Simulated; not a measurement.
**Al2Si: a trial structure relaxed**

Aim: relax a trial structure of Al2Si and see where it ends.

Program: an electronic-structure code. Level of theory: DFT PBE, scalar-relativistic, plane waves, PAW. These are calculated values, not measurements.

## (1) Starting point

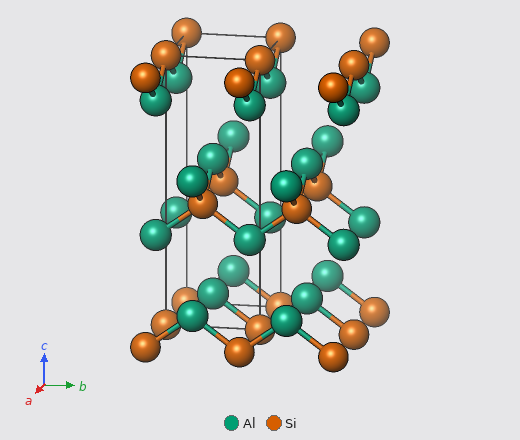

Start, viewed slightly off an axis; aluminium teal, silicon orange. 2×2×1 cells are drawn. Atoms on the faces are drawn again on the opposite ones.

Coordinates:

```
Al Si
1.0
     3.19504    0.00000    0.00000
     0.00000    3.19504    0.00000
     0.00000    0.00000    9.21381
Al Si
4 2
Cartesian
  0.0000 1.5975 1.1517
  0.0000 1.5975 5.7586
  1.5975 0.0000 3.4552
  1.5975 0.0000 8.0621
  0.0000 0.0000 0.0000
  1.5975 1.5975 4.6069
```

Recipe of the guess: species swapped into a database cell of ZnCl2 (P4_2/nmc, No. 137), with Si on the Zn sites and Al on the Cl sites. Its size is a rough estimate.

## (2) A first look at the guess

input.yaml

```yaml
crystal:
  lattice:
    - [3.19504264, 0.0, 0.0]
    - [0.0, 3.19504264, 0.0]
    - [0.0, 0.0, 9.2138121]
  atoms:
    - { symbol: Al, position: [0.0, 0.5, 0.125] }
    - { symbol: Al, position: [0.0, 0.5, 0.625] }
    - { symbol: Al, position: [0.5, 0.0, 0.375] }
    - { symbol: Al, position: [0.5, 0.0, 0.875] }
    - { symbol: Si, position: [0.0, 0.0, 0.0] }
    - { symbol: Si, position: [0.5, 0.5, 0.5] }
basis:
  ecutwfc: 420
kpoints:
  mp_grid: { grid: [6, 6, 2] }
hamiltonian:
  xc: pbe
scf:
  occupations: { method: gaussian, width: 0.1 }
  lower_state_search: "off"
output:
  forces: true
  stress: true
  eigenvalues: true
```

The run is started by

```
dft run input.yaml --threads 1 --pin off --max-ram 2560MiB --backend cpu --events-out ev --progress --plain --runs-dir out
```

What it wrote, cut to the lines that bear on the results:

```text
[...]
SCF converged after 6 iterations
Free energy (F): -3406.398157 eV
[...]
E sigma→0 (E₀):  -3406.396401 eV
Entropy (-TS):   -0.003512 eV (-0.585 meV/atom)
Fermi energy:    8.276086 eV
[...]
--- Forces (eV/Å), atoms counted from 1 ---
  atom   1  Al     0.00000000     0.00000000     9.51914478
  atom   2  Al     0.00000000     0.00000000     9.51914478
  atom   3  Al     0.00000000     0.00000000    -9.51914478
  atom   4  Al     0.00000000     0.00000000    -9.51914478
  atom   5  Si     0.00000000     0.00000000     0.00000000
  atom   6  Si     0.00000000     0.00000000    -0.00000000
[...]
--- Stress (GPa, compression-positive) ---
       73.214292       0.000000       0.000000
        0.000000      73.214292       0.000000
        0.000000       0.000000      66.638936
  P = ⅓ Tr σ = 71.0225 GPa (710.225 kbar)
--- Band table (eV; the first three rows and the last of 20) ---
  k-point 0: bands = ["-4.4744", "-3.9523", "-0.3152", "2.7722", "3.8204", "7.6232", "7.6232", "7.8716", "7.8716", "9.4262", "10.5759", "11.0122", "11.6226", "11.6701", "11.9386", "12.6714"]
[...]
```

It took 2 s on 1 thread of Arm Neoverse V1, shared host; peak memory 0.32 GiB.

Read-out: pressure 71.0 GPa, largest force 9.52 eV/Å, gap on this mesh none (metal). A cheap, loose relaxation comes first.

## (3) Coarse relaxation

input.yaml: that of step 2 with these lines changed.

```diff
@@ -25 +25,6 @@
   eigenvalues: true
+relax:
+  adjacent_minimum: "off"
+  f_tol: 0.04
+  max_steps: 70
+  cell: { stress_tol: 0.4 }
```

The run is started by

```
dft run input.yaml --threads 1 --pin off --max-ram 2560MiB --backend cpu --events-out ev --progress --plain --runs-dir out
```

What it wrote:

```text
Warning: RAYON_NUM_THREADS=1 ignored (pool sized by the plan → 1); use --threads N
Engine: dft, aarch64-unknown-linux-gnu
Pseudopotentials: kind: paw
Pseudopotential: Al, paw, valence charge 3, recommended cutoff 420 eV (normal), Al.paw
Pseudopotential: Si, paw, valence charge 4, recommended cutoff 420 eV (normal), Si.paw
Functional definition: PBE
  parameter kappa = 0.804
  parameter beta = 0.06672455060314922
  exchange = pbe_x(kappa = kappa, mu = beta*pi^2/3)
  correlation = pbe_c(beta = beta)
Crystal: 6 atoms, lattice volume = 94.057 Å³
Basis set: ecut = 420 eV, 1847 PW (Γ), exchange–correlation on 48×48×128 points (8 copies of the dense FFT grid, shifted against one another)
Bands: 16, of which v1, the nominal top of the filled ones, is band 10 counted from 1 (9 counted from 0)
Symmetry: 16 space group operations
Space group: P42/nmc (ITA 137), of the structure as read, at distance tolerance 4.5e-5 Å
k-points: 20 of 72
Non-local potential: Al, projectors of the file, l = 0: 2, l = 1: 2, l = 2: 1
Non-local potential: Si, projectors of the file, l = 0: 2, l = 1: 2, l = 2: 2
PAW form: soft (Blöchl's): semilocal exchange-correlation on the pseudo side does not see the compensation charge
PAW one-centre angular grid: Al, 110 points (default); XC on 64 Gauss nodes
PAW one-centre angular grid: Si, 110 points (default); XC on 64 Gauss nodes
Initial density: superposition of atomic densities (neutral atoms: chi_scale 0, normalization atom), corrected by the library's trained network
Initial wavefunctions: pseudopotential atomic-orbital guess
Functional: x = pbe(κ = 0.804, μ = 0.2195149727645171), c = pbe(β = 0.06672455060314922)
SCF iter   1: F=—  HF=-3406.399964 eV  |F-HF|=—  |Δ(HF+E_count)|=         —  Δρ=2.99e-3  dr2=1.07e-2  ethr=1.77e-3  ⟨swp⟩=7.0  Hψ=2276  notcnv=0
preconditioner: auto → Resta (q_TF=auto, 2.108 Å⁻¹)  ε∞=6.1  [insulator: Δε(μ)=0.214 eV  Ē_g=7.574 eV  σ=0.100 eV  W_gap=0.74  n_scr=18 (ndim 8)  ℏωp=17.1 eV  f_vac=0.000  D(μ)=0.71/eV (n_scr^D=2)  ε∞_Penn≈6.1]
SCF iter   2: F=—  HF=-3406.398826 eV  |F-HF|=—  |Δ(HF+E_count)|=   1.14e-3  Δρ=1.67e-3  dr2=3.53e-3  ethr=5.35e-5  ⟨swp⟩=1.6  Hψ=550  notcnv=0
SCF iter   3: F=—  HF=-3406.398180 eV  |F-HF|=—  |Δ(HF+E_count)|=   6.46e-4  Δρ=1.63e-4  dr2=2.66e-5  ethr=1.76e-5  ⟨swp⟩=2.4  Hψ=506  notcnv=0
SCF iter   4: F=—  HF=-3406.398156 eV  |F-HF|=—  |Δ(HF+E_count)|=   2.36e-5  Δρ=5.94e-5  dr2=2.88e-6  ethr=1.33e-7  ⟨swp⟩=2.5  Hψ=493  notcnv=0
SCF iter   5: F=—  HF=-3406.398157 eV  |F-HF|=—  |Δ(HF+E_count)|=   3.68e-7  Δρ=1.34e-5  dr2=1.90e-7  ethr=1.44e-8  ⟨swp⟩=1.9  Hψ=471  notcnv=0
SCF iter   6: F=-3406.398157 eV  HF=-3406.398157 eV  |F-HF|=7.41e-9  |Δ(HF+E_count)|=   2.63e-8  Δρ=2.61e-6  dr2=1.39e-8  ethr=5.00e-10  ⟨swp⟩=6.9  Hψ=1461  notcnv=0
SCF 1 converged in 6 iterations: F = -3406.398157 eV  dr2 = 1.39e-8
relax step   1: F+E_penalty+E_count = -3406.39815685 eV  Δ(F+E_penalty+E_count) = +0.000e0 eV  max|allowed force component| = 9.519e0 eV/Å  Δτ_max = 0.0000 Å  P = +71.023 GPa  Ω = 94.057 Å³  (6 SCF iters, dr2 threshold 1.00e-7 eV, accepted)
Crystal: 6 atoms, lattice volume = 106.471 Å³
Basis set: ecut = 420 eV, 2111 PW (Γ), exchange–correlation on 48×48×128 points (8 copies of the dense FFT grid, shifted against one another)
Initial density: handed on by an earlier stage of this run
Initial wavefunctions: those handed on with the density
SCF iter   1: F=—  HF=-3415.885721 eV  |F-HF|=—  |Δ(HF+E_count)|=         —  Δρ=2.87e-2  dr2=2.66e0  ethr=3.10e-3  ⟨swp⟩=7.3  Hψ=2103  notcnv=0
preconditioner: auto → Resta (q_TF=auto, 2.065 Å⁻¹)  ε∞=6.5  [insulator: Δε(μ)=0.116 eV  Ē_g=6.844 eV  σ=0.100 eV  W_gap=0.53  n_scr=18 (ndim 8)  ℏωp=16.1 eV  f_vac=0.000  D(μ)=1.82/eV (n_scr^D=4)  ε∞_Penn≈6.5]
SCF iter   2: F=—  HF=-3415.253417 eV  |F-HF|=—  |Δ(HF+E_count)|=   6.32e-1  Δρ=1.34e-2  dr2=5.11e-1  ethr=3.10e-3  ⟨swp⟩=3.0  Hψ=729  notcnv=0  defer=25
preconditioner: auto → Kerker (q_TF=auto, 2.065 Å⁻¹)  [metal: Δε(μ)=0.089 eV  Ē_g=6.935 eV  σ=0.100 eV  W_gap=0.43  n_scr=18 (ndim 8)  ℏωp=16.1 eV  f_vac=0.000  D(μ)=2.48/eV (n_scr^D=18)]
SCF iter   3: F=—  HF=-3415.119333 eV  |F-HF|=—  |Δ(HF+E_count)|=   1.34e-1  Δρ=1.93e-3  dr2=7.77e-3  ethr=2.56e-3  ⟨swp⟩=2.5  Hψ=549  notcnv=0  defer=25
SCF iter   4: F=—  HF=-3415.118254 eV  |F-HF|=—  |Δ(HF+E_count)|=   1.08e-3  Δρ=9.53e-4  dr2=2.47e-3  ethr=3.89e-5  ⟨swp⟩=2.2  Hψ=624  notcnv=0  defer=24
SCF iter   5: F=—  HF=-3415.117670 eV  |F-HF|=—  |Δ(HF+E_count)|=   5.84e-4  Δρ=2.36e-4  dr2=1.42e-4  ethr=1.23e-5  ⟨swp⟩=2.0  Hψ=480  notcnv=0  defer=24
SCF iter   6: F=—  HF=-3415.117791 eV  |F-HF|=—  |Δ(HF+E_count)|=   1.21e-4  Δρ=3.89e-5  dr2=3.43e-6  ethr=7.10e-7  ⟨swp⟩=2.1  Hψ=501  notcnv=0  defer=24
SCF iter   7: F=-3415.117791 eV  HF=-3415.117791 eV  |F-HF|=4.60e-8  |Δ(HF+E_count)|=   5.66e-7  Δρ=5.44e-6  dr2=7.15e-8  ethr=3.00e-9  ⟨swp⟩=8.7  Hψ=1839  notcnv=0
SCF 2 converged in 7 iterations: F = -3415.117791 eV  dr2 = 7.15e-8
relax step   2: F+E_penalty+E_count = -3415.11779078 eV  Δ(F+E_penalty+E_count) = -8.720e0 eV  max|allowed force component| = 4.637e0 eV/Å  Δτ_max = 0.1853 Å  P = +26.435 GPa  Ω = 106.471 Å³  energy of the carried Pulay correction = -3.967e-3 eV  (7 SCF iters, dr2 threshold 6.00e-7 eV, accepted)
Crystal: 6 atoms, lattice volume = 110.404 Å³
Basis set: ecut = 420 eV, 2169 PW (Γ), exchange–correlation on 48×48×128 points (8 copies of the dense FFT grid, shifted against one another)
SCF iter   1: F=—  HF=-3418.790705 eV  |F-HF|=—  |Δ(HF+E_count)|=         —  Δρ=2.32e-2  dr2=2.13e0  ethr=3.10e-3  ⟨swp⟩=7.1  Hψ=2005  notcnv=0
preconditioner: auto → Resta (q_TF=auto, 2.052 Å⁻¹)  ε∞=6.5  [insulator: Δε(μ)=0.148 eV  Ē_g=6.717 eV  σ=0.100 eV  W_gap=0.70  n_scr=18 (ndim 8)  ℏωp=15.8 eV  f_vac=0.000  D(μ)=1.52/eV (n_scr^D=4)  ε∞_Penn≈6.5]
SCF iter   2: F=—  HF=-3418.361426 eV  |F-HF|=—  |Δ(HF+E_count)|=   4.29e-1  Δρ=8.56e-3  dr2=2.15e-1  ethr=3.10e-3  ⟨swp⟩=3.0  Hψ=663  notcnv=0  defer=31
SCF iter   3: F=—  HF=-3418.318289 eV  |F-HF|=—  |Δ(HF+E_count)|=   4.31e-2  Δρ=1.82e-3  dr2=3.06e-3  ethr=1.08e-3  ⟨swp⟩=2.9  Hψ=524  notcnv=0  defer=32
SCF iter   4: F=—  HF=-3418.317931 eV  |F-HF|=—  |Δ(HF+E_count)|=   3.59e-4  Δρ=2.42e-4  dr2=7.73e-5  ethr=1.53e-5  ⟨swp⟩=1.9  Hψ=469  notcnv=0  defer=32
SCF iter   5: F=—  HF=-3418.318057 eV  |F-HF|=—  |Δ(HF+E_count)|=   1.26e-4  Δρ=3.67e-5  dr2=1.39e-6  ethr=3.87e-7  ⟨swp⟩=2.3  Hψ=515  notcnv=0  defer=32
SCF iter   6: F=-3418.318057 eV  HF=-3418.318057 eV  |F-HF|=2.86e-11  |Δ(HF+E_count)|=   7.38e-8  Δρ=6.32e-6  dr2=5.42e-8  ethr=3.00e-9  ⟨swp⟩=8.4  Hψ=1831  notcnv=0
SCF 3 converged in 6 iterations: F = -3418.318057 eV  dr2 = 5.42e-8
relax step   3: F+E_penalty+E_count = -3418.31805705 eV  Δ(F+E_penalty+E_count) = -3.200e0 eV  max|allowed force component| = 1.775e0 eV/Å  Δτ_max = 0.1946 Å  P = +9.231 GPa  Ω = 110.404 Å³  energy of the carried Pulay correction = -5.124e-3 eV  (6 SCF iters, dr2 threshold 6.00e-7 eV, accepted)
[... from here on, the SCF cycles and remarks between the steps are left out ...]
relax step   4: F+E_penalty+E_count = -3419.11794846 eV  Δ(F+E_penalty+E_count) = -7.999e-1 eV  max|allowed force component| = 1.422e-1 eV/Å  Δτ_max = 0.1209 Å  P = +2.516 GPa  Ω = 112.026 Å³  energy of the carried Pulay correction = -5.589e-3 eV  (7 SCF iters, dr2 threshold 6.00e-7 eV, accepted)
relax step   5: F+E_penalty+E_count = -3419.45744470 eV  Δ(F+E_penalty+E_count) = -3.395e-1 eV  max|allowed force component| = 4.142e-1 eV/Å  Δτ_max = 0.0261 Å  P = -0.779 GPa  Ω = 113.525 Å³  energy of the carried Pulay correction = -6.012e-3 eV  (6 SCF iters, dr2 threshold 6.00e-7 eV, accepted)
relax step   6: F+E_penalty+E_count = -3419.77892041 eV  Δ(F+E_penalty+E_count) = -3.215e-1 eV  max|allowed force component| = 5.854e-1 eV/Å  Δτ_max = 0.0084 Å  P = -2.505 GPa  Ω = 113.391 Å³  energy of the carried Pulay correction = -5.974e-3 eV  (6 SCF iters, dr2 threshold 6.00e-7 eV, accepted)
relax step   7: F+E_penalty+E_count = -3420.03071026 eV  Δ(F+E_penalty+E_count) = -2.518e-1 eV  max|allowed force component| = 2.281e-1 eV/Å  Δτ_max = 0.0637 Å  P = -3.008 GPa  Ω = 111.606 Å³  energy of the carried Pulay correction = -5.469e-3 eV  (6 SCF iters, dr2 threshold 6.00e-7 eV, accepted)
relax step   8: F+E_penalty+E_count = -3420.30074516 eV  Δ(F+E_penalty+E_count) = -2.700e-1 eV  max|allowed force component| = 6.745e-2 eV/Å  Δτ_max = 0.0076 Å  P = -0.570 GPa  Ω = 104.124 Å³  energy of the carried Pulay correction = -3.255e-3 eV  (6 SCF iters, dr2 threshold 6.00e-7 eV, accepted)
relax step   9: F+E_penalty+E_count = -3420.47030873 eV  Δ(F+E_penalty+E_count) = -1.696e-1 eV  max|allowed force component| = 4.978e-2 eV/Å  Δτ_max = 0.0168 Å  P = +2.307 GPa  Ω = 98.753 Å³  energy of the carried Pulay correction = -1.561e-3 eV  (6 SCF iters, dr2 threshold 6.00e-7 eV, accepted)
relax step  10: F+E_penalty+E_count = -3420.50270795 eV  Δ(F+E_penalty+E_count) = -3.240e-2 eV  max|allowed force component| = 3.247e-1 eV/Å  Δτ_max = 0.0203 Å  P = +3.165 GPa  Ω = 96.487 Å³  energy of the carried Pulay correction = -8.170e-4 eV  (6 SCF iters, dr2 threshold 6.00e-7 eV, accepted)
relax step  11: F+E_penalty+E_count = -3420.54632040 eV  Δ(F+E_penalty+E_count) = -4.361e-2 eV  max|allowed force component| = 8.272e-2 eV/Å  Δτ_max = 0.0123 Å  P = +0.722 GPa  Ω = 99.716 Å³  energy of the carried Pulay correction = -1.871e-3 eV  (6 SCF iters, dr2 threshold 6.00e-7 eV, accepted)
relax step  12: F+E_penalty+E_count = -3420.54220308 eV  Δ(F+E_penalty+E_count) = +4.117e-3 eV  max|allowed force component| = 2.171e-2 eV/Å  Δτ_max = 0.0088 Å  P = -0.897 GPa  Ω = 100.756 Å³  energy of the carried Pulay correction = -2.203e-3 eV  (6 SCF iters, dr2 threshold 6.00e-7 eV, rejected (line search))
relax step  13: F+E_penalty+E_count = -3420.56143604 eV  Δ(F+E_penalty+E_count) = -1.512e-2 eV  max|allowed force component| = 1.935e-2 eV/Å  Δτ_max = 0.0073 Å  P = +0.004 GPa  Ω = 100.026 Å³  energy of the carried Pulay correction = -1.971e-3 eV  (7 SCF iters, accepted)
relax step  14: F+E_penalty+E_count = -3420.56206835 eV  Δ(F+E_penalty+E_count) = -6.323e-4 eV  max|allowed force component| = 1.997e-3 eV/Å  Δτ_max = 0.0015 Å  P = -0.002 GPa  Ω = 100.118 Å³  energy of the carried Pulay correction = -2.000e-3 eV  (6 SCF iters, dr2 threshold 6.00e-7 eV, accepted)
relax step  15: F+E_penalty+E_count = -3420.72334784 eV  Δ(F+E_penalty+E_count) = -1.613e-1 eV  max|allowed force component| = 2.712e-3 eV/Å  Δτ_max = 0.0000 Å  P = +0.629 GPa  Ω = 100.118 Å³  stress off target by 1.80e0 GPa  SCF on the basis re-selected at this cell (its energy is not comparable with the rows above)  (6 SCF iters)
relax step  16: F+E_penalty+E_count = -3420.72672158 eV  Δ(F+E_penalty+E_count) = -3.374e-3 eV  max|allowed force component| = 1.820e-2 eV/Å  Δτ_max = 0.0017 Å  P = +0.133 GPa  Ω = 100.569 Å³  energy of the carried Pulay correction = -1.510e-4 eV  (6 SCF iters, dr2 threshold 6.00e-7 eV, accepted)
iter 1 solved again at ethr=6.64e-8 eV; its pass at ethr=3.10e-3 eV (dr2=1.33e-5 eV) is discarded
SCF iter   1: F=—  HF=-3420.726718 eV  |F-HF|=—  |Δ(HF+E_count)|=         —  Δρ=7.28e-6  dr2=1.30e-8  ethr=6.64e-8  ⟨swp⟩=3.1  Hψ=3016  notcnv=0
preconditioner: auto → none  [metal: Δε(μ)=0.062 eV  Ē_g=7.316 eV  σ=0.100 eV  W_gap=0.33  n_scr=8 (ndim 8)  ℏωp=16.6 eV  f_vac=0.000  D(μ)=3.82/eV (n_scr^D=30)]
SCF iter   2: F=—  HF=-3420.726867 eV  |F-HF|=—  |Δ(HF+E_count)|=   1.48e-4  Δρ=3.68e-6  dr2=8.21e-9  ethr=6.51e-11  ⟨swp⟩=3.4  Hψ=718  notcnv=0
iter 3 did not close the SCF: its close was put off for the readings that it lacked (scf_convergence_deferred on its scf_iter line)
SCF iter   3: F=-3420.726867 eV  HF=-3420.726867 eV  |F-HF|=8.43e-9  |Δ(HF+E_count)|=   5.58e-9  Δρ=2.63e-6  dr2=1.85e-9  ethr=4.10e-11  ⟨swp⟩=1.3  Hψ=355  notcnv=0
iter 4 did not close the SCF: its close was put off for the readings that it lacked (scf_convergence_deferred on its scf_iter line)
SCF iter   4: F=-3420.726867 eV  HF=-3420.726867 eV  |F-HF|=4.68e-10  |Δ(HF+E_count)|=   8.92e-9  Δρ=5.02e-7  dr2=7.72e-10  ethr=9.23e-12  ⟨swp⟩=2.5  Hψ=535  notcnv=0
iter 5 did not close the SCF: its close was put off for the readings that it lacked (scf_convergence_deferred on its scf_iter line)
SCF iter   5: F=-3420.726867 eV  HF=-3420.726867 eV  |F-HF|=7.87e-11  |Δ(HF+E_count)|=  8.55e-11  Δρ=2.24e-7  dr2=1.17e-10  ethr=3.86e-12  ⟨swp⟩=2.0  Hψ=432  notcnv=0
SCF iter   6: F=-3420.726867 eV  HF=-3420.726867 eV  |F-HF|=6.82e-12  |Δ(HF+E_count)|=  1.55e-11  Δρ=9.48e-8  dr2=1.47e-11  ethr=1.00e-12  ⟨swp⟩=2.1  Hψ=893  notcnv=0
SCF 17 converged in 6 iterations: F = -3420.726867 eV  dr2 = 1.47e-11
relax step  17: F+E_penalty+E_count = -3420.72686658 eV  Δ(F+E_penalty+E_count) = -1.450e-4 eV  max|allowed force component| = 1.816e-2 eV/Å  Δτ_max = 0.0000 Å  P = +0.135 GPa  Ω = 100.569 Å³  stress off target by 3.68e-1 GPa  SCF on the basis re-selected at this cell (its energy is not comparable with the rows above)  (6 SCF iters)
basis re-selected at this cell: Δ(F+E_penalty+E_count) = -1.450e-4 eV, ΔP = +0.001 GPa vs the last step (what re-selecting the basis moved, of the pressure what is left beyond the Pulay correction that the steps carried, after the strain that the cell walked since its last selection, with what the two solves' SCF thresholds leave and, on support functions, any second-order correction that the steps lacked; it is no measure of the basis error at this ecutwfc). This SCF's stress stands 3.68e-1 GPa from its target on what of the cell is left free (relax.cell.stress_tol is 4.00e-1 GPa) and its largest allowed force component is 1.82e-2 eV/Å (relax.f_tol is 4.00e-2 eV/Å): within both
SCF converged after 6 iterations
Free energy (F): -3420.726867 eV
Harris-Foulkes:  -3420.726867 eV  (|F-HF|=6.82e-12)
Internal energy: -3420.707778 eV  (E = F + TS)
E sigma→0 (E₀):  -3420.717322 eV
Entropy (-TS):   -0.019089 eV (-3.182 meV/atom)
Fermi energy:    8.039159 eV
--- Per-component energies (eV) ---
  E_band       = 64.762281
  E_kinetic    = 170.259895
  E_local      = 11.759523  (includes V_loc(G=0)·N_el)
  E_nonlocal   = 92.888304
  E_hartree    = 9.013662
  E_xc         = -269.312532
  E_vxc        = -209.284988  (∫ρ·V_xc dr)
  E_paw        = -2894.149280  (= ΣΔE_a)
  E_vpaw       = -18.887769  (= ΣTr[D̂ρ^β])
  E_aug_tail   = 0.000005  (compensation charges beyond the density's cutoff)
  E_ewald      = -541.167355
  E_smearing   = -0.019089  (= −TS)
  E_closure    = 0.000000  (closes the sum)
  Σ components = -3420.726867   (vs F -3420.726867, Δ=0.00e0)
--- Forces (eV/Å), atoms counted from 1 ---
  atom   1  Al     0.00000000     0.00000000    -0.01815589
  atom   2  Al     0.00000000     0.00000000    -0.01815589
  atom   3  Al     0.00000000     0.00000000     0.01815589
  atom   4  Al     0.00000000     0.00000000     0.01815589
  atom   5  Si     0.00000000     0.00000000     0.00000000
  atom   6  Si     0.00000000     0.00000000     0.00000000
  max |Σ_I F_I| component: 2.08e-17 eV/Å
--- Stress (GPa, compression-positive) ---
        0.017653       0.000000       0.000000
        0.000000       0.017653       0.000000
        0.000000       0.000000       0.368456
  P = ⅓ Tr σ = 0.1346 GPa (1.346 kbar)
--- Band table (eV; the first three rows and the last of 20) ---
  k-point 0: bands = ["-3.9149", "-3.4736", "-2.4322", "-0.7998", "0.2609", "3.5167", "4.3288", "9.3434", "9.6914", "13.3752", "13.3752", "13.5692", "13.5692", "14.0731", "14.4529", "14.8412"]
  k-point 1: bands = ["-3.7459", "-3.7459", "-1.7699", "-1.7699", "1.6645", "1.6645", "6.5751", "6.5751", "12.6625", "12.6625", "13.4524", "13.4524", "13.4716", "13.4716", "14.3976", "14.3976"]
  k-point 2: bands = ["-3.4018", "-2.9697", "-1.9067", "-0.2890", "0.7633", "3.9714", "4.8418", "8.7087", "9.2668", "9.7015", "10.1735", "10.5452", "11.4934", "12.8627", "13.7903", "13.9773"]
  k-point 19: bands = ["3.9332", "3.9332", "5.2154", "5.2154", "5.2154", "5.2154", "5.7886", "5.7886", "6.8849", "6.8849", "7.8379", "7.8379", "8.1963", "8.1963", "8.1963", "8.1963"]
--- Relaxed structure (15 steps of the walk, 14 accepted, 2 SCFs on fresh bases) ---
  F+E_penalty+E_count = -3420.72686658 eV   max|allowed force component| = 1.816e-2 eV/Å   (the final SCF, on the basis selected at the relaxed cell)
  cell:  # Å, volume = 100.5694 Å³
    - [2.7765826905180115, -4.194510461067593e-33, 0.0]
    - [-4.194510461067593e-33, 2.7765826905180115, 0.0]
    - [0.0, 0.0, 13.045017168154958]
  atoms:
    - { symbol: Al, position: [-8.582649844066674e-35, 0.5, 0.17330200480773203] }
    - { symbol: Al, position: [4.5562215221588274e-35, 0.5, 0.673302004807732] }
    - { symbol: Al, position: [0.5, -1.3048610302479207e-35, 0.32669799519226805] }
    - { symbol: Al, position: [0.5, 8.555179085534915e-36, 0.8266979951922682] }
    - { symbol: Si, position: [7.005043425541375e-35, -1.3225208035896036e-35, 3.843932411847181e-19] }
    - { symbol: Si, position: [0.5, 0.5, 0.5] }
```

Run time: 38 s. Hardware: 1 thread of Arm Neoverse V1, shared host; peak memory 0.34 GiB.

The steps of the relaxation:

```csv
step,E - E(step 1) (eV/cell),largest force component (eV/Å),pressure (GPa),volume (Å³)
1,0.0000,9.5191,71.02,94.06
2,-8.7196,4.6372,26.43,106.47
3,-11.9199,1.7752,9.23,110.40
4,-12.7198,0.1422,2.52,112.03
5,-13.0593,0.4142,-0.78,113.52
6,-13.3808,0.5854,-2.51,113.39
7,-13.6326,0.2281,-3.01,111.61
8,-13.9026,0.0674,-0.57,104.12
9,-14.0722,0.0498,2.31,98.75
10,-14.1046,0.3247,3.17,96.49
11,-14.1482,0.0827,0.72,99.72
12,-14.1440,0.0217,-0.90,100.76
13,-14.1633,0.0193,0.00,100.03
14,-14.1639,0.0020,0.00,100.12
15,-14.3252,0.0027,0.63,100.12
16,-14.3286,0.0182,0.13,100.57
17,-14.3287,0.0182,0.13,100.57
```

Step 1 is the start. Steps 15, 17 each repeat the geometry before them on a plane-wave basis chosen anew, so the energy can jump there without any move. Step 12 was tried and not accepted.

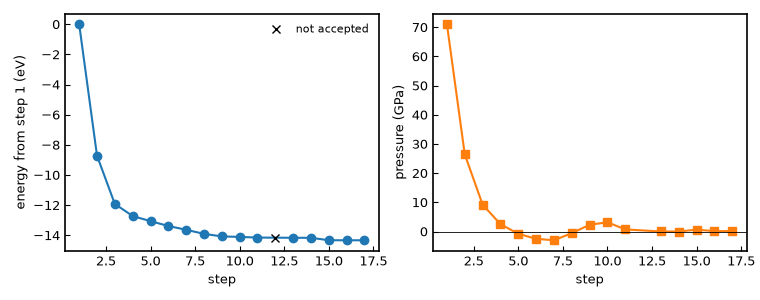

Energy and pressure along the relaxation.

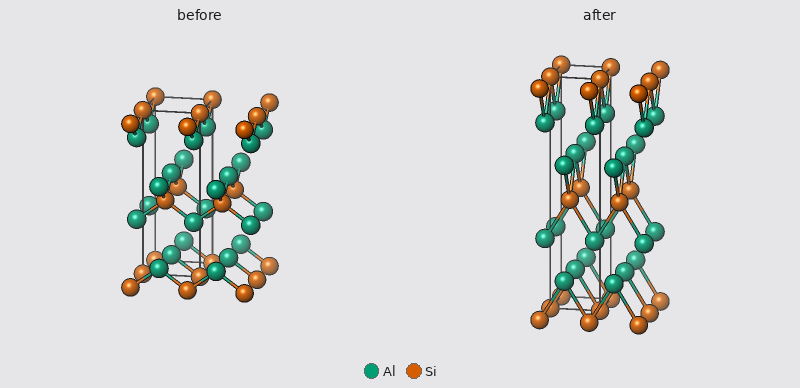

Before and after, at one scale.

|  | before | after | change |
| --- | --- | --- | --- |
| a (Å) | 3.195 | 2.777 | -13.1 % |
| b (Å) | 3.195 | 2.777 | -13.1 % |
| c (Å) | 9.214 | 13.045 | +41.6 % |
| volume (Å³/atom) | 15.68 | 16.76 | +6.9 % |
| shortest distance (Å) | 1.969 | 2.653 | +34.7 % |
| space group (0.01 Å) | P4_2/nmc | P4_2/nmc | same |

The run keeps the 16 symmetry operations of the start, so it could not have lowered the symmetry.

[end of part 1 of 2]
